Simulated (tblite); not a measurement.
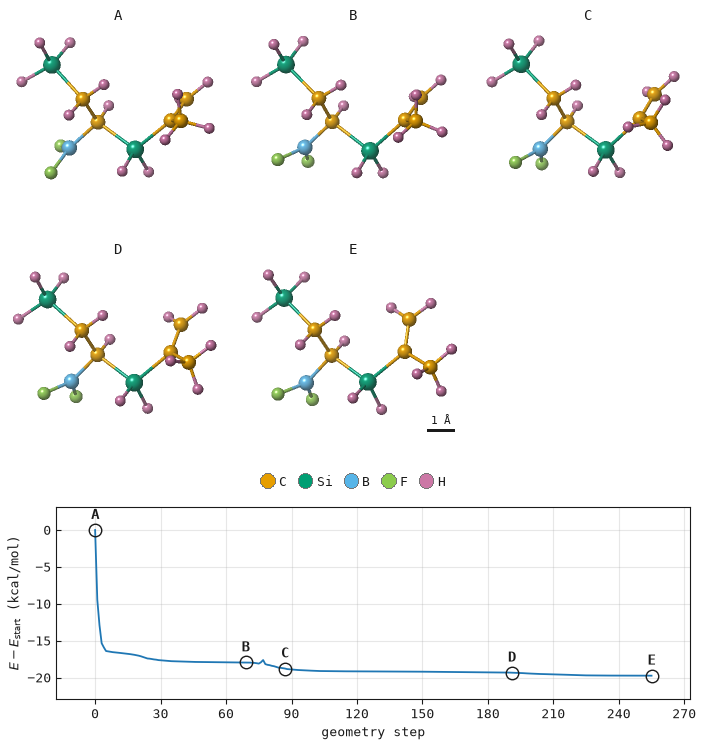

Frames of a relaxation of C₅H₁₃BF₂Si₂, marked on the history of the run. Style: ball-and-stick. Shown at a tilt.

These are results of tblite 0.8.0, GFN2-xTB geometry optimisation, gas phase, not measurements. 

Describe the path.

Answer. The atom that moves furthest after the best rigid fit is an H atom (1.78 Å). By element the largest moves are H 1.78 Å, F 1.03 Å, C 0.88 Å, Si 0.33 Å, B 0.10 Å. Among the contacts that change: B–F 1.452 → 1.325 Å, B–C 1.596 → 1.548 Å, C–Si 1.887 → 1.927 Å, C–Si 1.854 → 1.890 Å. Bond angles that change, for instance: F–B–F 119.5° → 113.1°, C–C–Si 119.1° → 124.6°, C–C–Si 119.8° → 114.5°. Among other motions, groups turn about C–C by about 60°, C–Si by about 50°, B–C by about 35°. After 255 geometry steps the energy has fallen by 19.7 kcal/mol. Cost: 2.9 s on 1 thread of Arm Neoverse V1 (shared host). From step 0 to 69: an F atom moves most (0.78 Å), energy −17.9 kcal/mol. From step 69 to 87: an H atom moves most (0.63 Å), energy −0.82 kcal/mol. From step 87 to 191: an H atom moves most (0.78 Å), energy −0.56 kcal/mol. From step 191 to 255: an H atom moves most (0.76 Å), energy −0.41 kcal/mol.

| step | E − E(0), kcal/mol |
| --- | --- |
| 0 | 0.00 |
| 1 | -9.46 |
| 2 | -12.90 |
| 3 | -15.34 |
| 4 | -15.91 |
| 5 | -16.39 |
| 6 | -16.44 |
| 7 | -16.51 |
| 8 | -16.55 |
| 9 | -16.58 |
| 10 | -16.61 |
| 23 | -17.32 |
| 36 | -17.78 |
| 49 | -17.88 |
| 62 | -17.91 |
| 74 | -18.04 |
| 87 | -18.76 |
| 100 | -19.07 |
| 113 | -19.14 |
| 126 | -19.16 |
| 139 | -19.17 |
| 152 | -19.20 |
| 165 | -19.25 |
| 178 | -19.27 |
| 191 | -19.33 |
| 203 | -19.49 |
| 216 | -19.61 |
| 229 | -19.71 |
| 242 | -19.73 |
| 255 | -19.73 |
